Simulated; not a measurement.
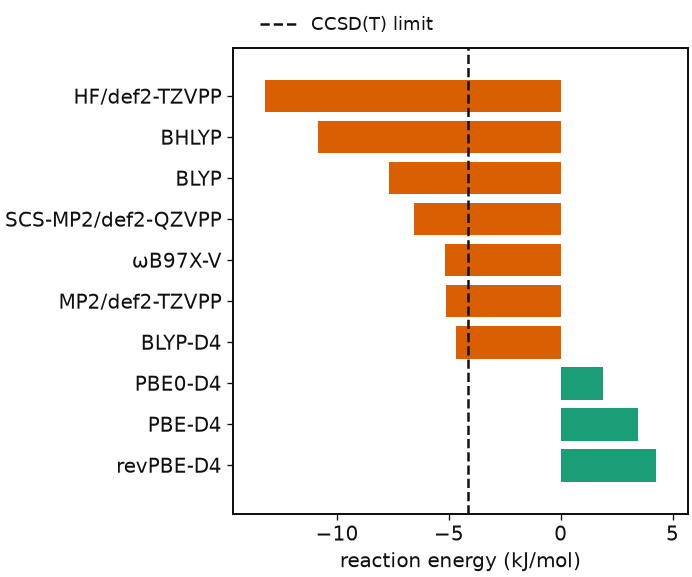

Electronic reaction energy of Si₂H₃SClF₂ (F[SiH](F)S[SiH2]Cl) + C₂H₇N (CCN) → C₂H₈ClNSi (CCN[SiH2]Cl) + SiH₂SF₂ (F[SiH](F)S) (SMILES in brackets) at several levels (functionals in def2-TZVPP unless a basis is named), isolated molecules at PBE0-D4 triple-zeta geometries, minima by their frequencies, no zero-point or thermal terms. The line is frozen-core CCSD(T) at the basis limit (MP2 extrapolated from triple and quadruple zeta, plus CCSD(T) less MP2 in a smaller set). No dispersion term is added to BHLYP and BLYP. The distance of SCS-MP2/def2-QZVPP and MP2/def2-TZVPP to the limit includes basis error.

Q: What do zero-point energy and temperature add?

A: Zero-point change −7.9 kJ/mol; at 298.15 K and 1 bar the CCSD(T) limit plus thermal terms gives an enthalpy of reaction of −12.3 and a free energy of −12.5 kJ/mol (harmonic PBE0-D4 modes, ideal gas).

Q: Give the values.

A:
```csv
level,kJ/mol,less CCSD(T) limit
HF/def2-TZVPP,−13.2,−9.1
BHLYP,−10.9,−6.7
BLYP,−7.7,−3.5
SCS-MP2/def2-QZVPP,−6.6,−2.4
ωB97X-V,−5.2,−1.0
MP2/def2-TZVPP,−5.1,−1.0
BLYP-D4,−4.7,−0.5
PBE0-D4,1.9,6.0
PBE-D4,3.5,7.6
revPBE-D4,4.3,8.4
CCSD(T) limit,−4.1,0.0
```

Caveats: one conformer of each flexible molecule.
